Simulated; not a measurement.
## Run report: RbFe2As2, single-point calculation

System: RbFe2As2 (5 atoms in the cell).
Method: DFT, PBE, plane waves, PAW, no spin polarisation.

Figures and captions count atoms from 1; the log counts them from 0 in places.

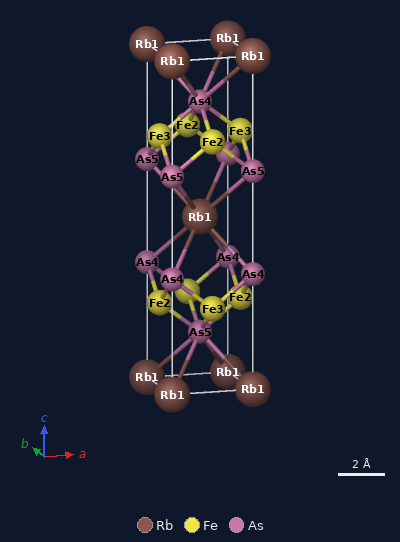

The input geometry (ball-and-stick view of the cell 2 times as large as that of the calculation, set on its symmetry axes, seen slightly off an axis; atoms are numbered from 1 in the order of the input).

Summary

```csv
quantity,value
outcome,converged
space group (tolerance 0.01 Å),I4/mmm (139)
electrons treated,71
free energy,−21940.9188 eV
Fermi energy,10.307 eV
gap on the k-point mesh,none (metallic)
pressure,−1.20 GPa
largest force (length of the vector),0.471 eV/Å
hardware,"1 thread of Intel Xeon (Sapphire Rapids), 64 GiB of memory available, shared host"
wall time,3.6 s
peak memory,0.41 GiB
```

Remarks

Settings chosen away from the usual ones: no spin polarisation. These settings are looser than, or depart from, a standard set-up, so the numbers are not reference values for this system. The program warns: the cutoff is below the recommended one. The run has no spin polarisation, so a magnetic state may lie lower.

Input
```yaml
crystal:
  lattice:
    - [-1.8609550204, 1.8609550204, 7.5101914622]
    - [1.8609550204, -1.8609550204, 7.5101914622]
    - [1.8609550204, 1.8609550204, -7.5101914622]
  atoms:
    - { symbol: Rb, position: [0.0, 0.0, 0.0] }
    - { symbol: Fe, position: [0.75, 0.25, 0.5] }
    - { symbol: Fe, position: [0.25, 0.75, 0.5] }
    - { symbol: As, position: [0.3455926888, 0.3455926888, 0.0] }
    - { symbol: As, position: [0.6544073112, 0.6544073112, 0.0] }
basis:
  ecutwfc: 300
  ecutrho_ratio: 4
kpoints:
  mp_grid: { grid: [6, 6, 6] }
hamiltonian:
  xc: pbe
scf:
  occupations: { method: gaussian, width: 0.05 }
output:
  forces: true
  stress: true
  eigenvalues: true
```

Launch command:
```bash
dft run input.yaml --threads 1 --pin off --max-ram 2560MiB --backend cpu --events-out ev --progress --plain --runs-dir out
```

Output
```
Warning: basis.ecutwfc = 300 eV is below the records' recommended 420 eV, and the density's cutoff is lower with it unless basis.ecutrho_ratio is high enough to keep the records' density cutoff: compare with a run at a higher cutoff
Warning: basis.ecutrho_ratio = 4 (ecutrho = 1200 eV) is below the records' recommended 1680 eV
basis.fft_grid_basis auto: the FFT boxes are laid along the combinations [[1, 0, 1], [0, 1, 1], [0, 0, 1]] of the cell's own vectors, 3.722, 3.722 and 7.958 Å long. The dense box has 24×24×45 points. Along the cell's own vectors, as sized, it would have 45×45×45, 3.52 times as many. Of the 16 symmetry operations that the crystal satisfies within crystal.symmetry.tolerance (time reversal apart; of a slab, those that keep its plane) the dense box along the cell's own vectors carries 16, and the one as laid loses 12 of those. basis.fft_grid_basis: typed keeps the cell's own vectors: state it where this run's energies or levels are differenced outside the engine with another run's, or held beside a run that keeps those vectors.
Engine: dft, x86_64-unknown-linux-gnu
Pseudopotentials: kind: paw
Pseudopotential: Rb, paw, valence charge 9, recommended cutoff 420 eV (normal), Rb.paw
Pseudopotential: Fe, paw, valence charge 16, recommended cutoff 420 eV (normal), Fe.paw
Pseudopotential: As, paw, valence charge 15, recommended cutoff 420 eV (normal), As.paw
Functional definition: PBE
  parameter kappa = 0.804
  parameter beta = 0.06672455060314922
  exchange = pbe_x(kappa = kappa, mu = beta*pi^2/3)
  correlation = pbe_c(beta = beta)
Crystal: 5 atoms, lattice volume = 104.036 Å³
Basis set: ecut = 300 eV, 1241 PW (Γ), FFT grids on a1+a3, a2+a3, a3, exchange–correlation on 48×48×90 points (8 copies of the dense FFT grid, shifted against one another)
Bands: 43, of which v1, the nominal top of the filled ones, is band 36 counted from 1 (35 counted from 0)
Symmetry: 16 space group operations
Space group: I4/mmm (ITA 139), of the structure as read, at distance tolerance 4.7e-5 Å
k-points: 30 of 216
Non-local potential: Rb, projectors of the file, l = 0: 3, l = 1: 2, l = 2: 2
Non-local potential: Fe, projectors of the file, l = 0: 3, l = 1: 2, l = 2: 3, l = 3: 1
Non-local potential: As, projectors of the file, l = 0: 2, l = 1: 2, l = 2: 3, l = 3: 1
PAW form: soft (Blöchl's): semilocal exchange-correlation on the pseudo side does not see the compensation charge
PAW one-centre angular grid: Rb, 110 points (default); XC on 64 Gauss nodes
PAW one-centre angular grid: Fe, 590 points (default); XC on 64 Gauss nodes
PAW one-centre angular grid: As, 590 points (default); XC on 64 Gauss nodes
Initial density: superposition of atomic densities (neutral atoms: chi_scale 0, normalization atom), corrected by the library's trained network
Initial wavefunctions: pseudopotential atomic-orbital guess
Functional: x = pbe(κ = 0.804, μ = 0.2195149727645171), c = pbe(β = 0.06672455060314922)
SCF iter   1: F=—  HF=-21940.963421 eV  |F-HF|=—  |Δ(HF+E_count)|=         —  Δρ=1.24e-2  dr2=1.72e-1  ethr=1.77e-3  ⟨swp⟩=5.9  Hψ=4629  notcnv=0  defer=1
preconditioner: auto → LDOS  [metal: Δε(μ)=0.014 eV  Ē_g=7.624 eV  σ=0.050 eV  W_gap=0.15  n_scr=34 (ndim 8)  ℏωp=20.9 eV  f_vac=0.049  D(μ)=5.84/eV (n_scr^D=50)  β→1.0]
SCF iter   2: F=—  HF=-21941.335321 eV  |F-HF|=—  |Δ(HF+E_count)|=   3.72e-1  Δρ=6.66e-2  dr2=5.01e0  ethr=2.42e-4  ⟨swp⟩=3.0  Hψ=2850  notcnv=0  defer=87  recentre
SCF iter   3: F=—  HF=-21940.923297 eV  |F-HF|=—  |Δ(HF+E_count)|=   4.12e-1  Δρ=4.53e-3  dr2=1.55e-2  ethr=2.42e-4  ⟨swp⟩=3.0  Hψ=2529  notcnv=0  defer=87
SCF iter   4: F=—  HF=-21940.923129 eV  |F-HF|=—  |Δ(HF+E_count)|=   1.68e-4  Δρ=6.40e-3  dr2=1.75e-2  ethr=2.18e-5  ⟨swp⟩=2.0  Hψ=2733  notcnv=0  defer=87
SCF iter   5: F=—  HF=-21940.918821 eV  |F-HF|=—  |Δ(HF+E_count)|=   4.31e-3  Δρ=1.65e-3  dr2=2.69e-3  ethr=2.18e-5  ⟨swp⟩=2.0  Hψ=1646  notcnv=0  defer=87
SCF iter   6: F=—  HF=-21940.918766 eV  |F-HF|=—  |Δ(HF+E_count)|=   5.49e-5  Δρ=3.80e-4  dr2=3.63e-5  ethr=3.79e-6  ⟨swp⟩=2.0  Hψ=1348  notcnv=0  defer=87
SCF iter   7: F=—  HF=-21940.918840 eV  |F-HF|=—  |Δ(HF+E_count)|=   7.38e-5  Δρ=1.90e-4  dr2=1.61e-5  ethr=5.12e-8  ⟨swp⟩=2.1  Hψ=1677  notcnv=0  defer=87
SCF iter   8: F=—  HF=-21940.918835 eV  |F-HF|=—  |Δ(HF+E_count)|=   4.22e-6  Δρ=4.08e-5  dr2=6.04e-7  ethr=2.27e-8  ⟨swp⟩=2.0  Hψ=1505  notcnv=0  defer=87
SCF iter   9: F=-21940.918835 eV  HF=-21940.918835 eV  |F-HF|=5.52e-9  |Δ(HF+E_count)|=   2.86e-8  Δρ=1.03e-5  dr2=3.83e-8  ethr=1.41e-10  ⟨swp⟩=7.5  Hψ=5388  notcnv=0
SCF 1 converged in 9 iterations: F = -21940.918835 eV  dr2 = 3.83e-8
  greatest PAW one-centre occupation: 1.002 electrons in one spin orbital (limit 2), on the Fe atom at site 2 (counted from 0), in its partial waves of l = 1
```

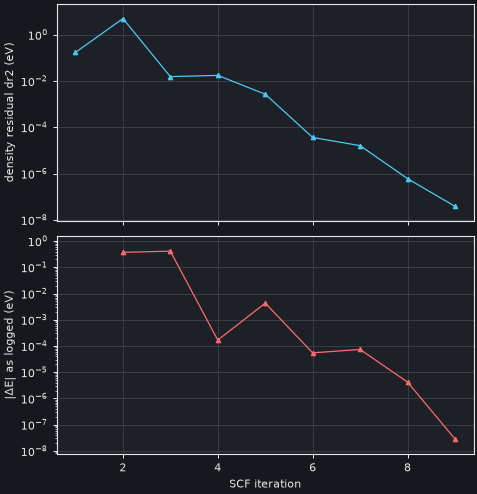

Convergence of the self-consistent field: density residual dr2 and size of the energy change against the SCF iteration. The residual comes down, with one marked jump up, by a factor of about 30, at step 2.

```
SCF converged after 9 iterations
Free energy (F): -21940.918835 eV
Harris-Foulkes:  -21940.918835 eV  (|F-HF|=5.52e-9)
Internal energy: -21940.909364 eV  (E = F + TS)
E sigma→0 (E₀):  -21940.914100 eV
Entropy (-TS):   -0.009471 eV (-1.894 meV/atom)
Fermi energy:    10.306810 eV
--- Per-component energies (eV) ---
  E_band       = -1165.621673
  E_kinetic    = 1109.462688
  E_local      = -13821.476336  (includes V_loc(G=0)·N_el)
  E_nonlocal   = -711.089925
  E_hartree    = 6534.344342
  E_xc         = -526.255072
  E_vxc        = -601.075585  (∫ρ·V_xc dr)
  E_paw        = -9039.490811  (= ΣΔE_a)
  E_vpaw       = -210.138838  (= ΣTr[D̂ρ^β])
  E_aug_tail   = 0.006564  (compensation charges beyond the density's cutoff)
  E_ewald      = -5486.410814
  E_smearing   = -0.009471  (= −TS)
  E_closure    = 0.000000  (closes the sum)
  Σ components = -21940.918835   (vs F -21940.918835, Δ=0.00e0)
--- Forces (eV/Å), atoms counted from 1 ---
  atom   1  Rb    -0.00000000     0.00000000     0.00000000
  atom   2  Fe     0.00000000     0.00000000     0.00000000
  atom   3  Fe    -0.00000000     0.00000000     0.00000000
  atom   4  As     0.00000000     0.00000000    -0.47121564
  atom   5  As     0.00000000    -0.00000000     0.47121564
  max |Σ_I F_I| component: 6.72e-18 eV/Å
--- Stress (GPa, compression-positive) ---
       -0.821032       0.000000       0.000000
        0.000000      -0.821032       0.000000
       -0.000000      -0.000000      -1.954141
  P = ⅓ Tr σ = -1.1987 GPa (-11.987 kbar)
--- Band table (eV; the first three rows and the last of 30) ---
  k-point 0: bands = ["-76.2989", "-76.2686", "-42.4884", "-42.4884", "-42.3562", "-42.3562", "-42.2249", "-42.1969", "-24.9197", "-24.9159", "-24.9055", "-24.9053", "-24.8953", "-24.8953", "-24.8937", "-24.8937", "-24.8744", "-24.8720", "-17.2672", "-1.7740", "-1.6851", "-1.0915", "-1.0915", "0.0262", "5.6039", "6.5941", "7.3937", "7.3937", "7.9796", "8.7406", "8.7406", "9.5613", "9.8977", "10.6055", "10.9165", "10.9165", "11.3423", "11.7437", "13.3975", "13.5659", "13.5659", "13.7180", "14.6500"]
  k-point 1: bands = ["-76.2950", "-76.2721", "-42.4919", "-42.4501", "-42.3927", "-42.3522", "-42.2220", "-42.1968", "-24.9162", "-24.9161", "-24.9050", "-24.9049", "-24.8955", "-24.8940", "-24.8938", "-24.8934", "-24.8733", "-24.8703", "-17.2356", "-1.6178", "-1.5821", "-1.2635", "-0.9707", "-0.0177", "6.1139", "6.8106", "6.8497", "7.5482", "7.6714", "8.2639", "8.5220", "9.6867", "9.8667", "9.9134", "10.3166", "10.3409", "11.6349", "12.0635", "12.1119", "12.2576", "14.5724", "15.2084", "15.9901"]
  k-point 2: bands = ["-76.2873", "-76.2796", "-42.5023", "-42.4677", "-42.3791", "-42.3462", "-42.2140", "-42.2025", "-24.9153", "-24.9143", "-24.9064", "-24.9062", "-24.8963", "-24.8952", "-24.8933", "-24.8926", "-24.8722", "-24.8705", "-17.1733", "-1.7137", "-1.5866", "-1.2590", "-0.3123", "0.0044", "5.8719", "6.1925", "7.3510", "7.3541", "7.7736", "8.2801", "8.6923", "9.0237", "9.1298", "9.2920", "9.9701", "10.2637", "10.9245", "11.3320", "11.6405", "12.0307", "14.5695", "15.0019", "15.2383"]
  k-point 29: bands = ["-76.2989", "-76.2687", "-42.4889", "-42.4889", "-42.3583", "-42.3583", "-42.2252", "-42.1941", "-24.9204", "-24.9176", "-24.9066", "-24.9057", "-24.8941", "-24.8941", "-24.8932", "-24.8932", "-24.8741", "-24.8733", "-17.2672", "-2.1752", "-1.0914", "-1.0914", "-0.8029", "-0.5192", "6.1501", "6.1842", "7.3829", "7.3829", "7.9744", "8.7778", "8.7778", "9.8764", "10.0241", "10.1987", "10.5926", "10.9672", "10.9672", "11.3335", "13.3515", "13.3515", "13.9077", "14.8758", "15.4807"]
```
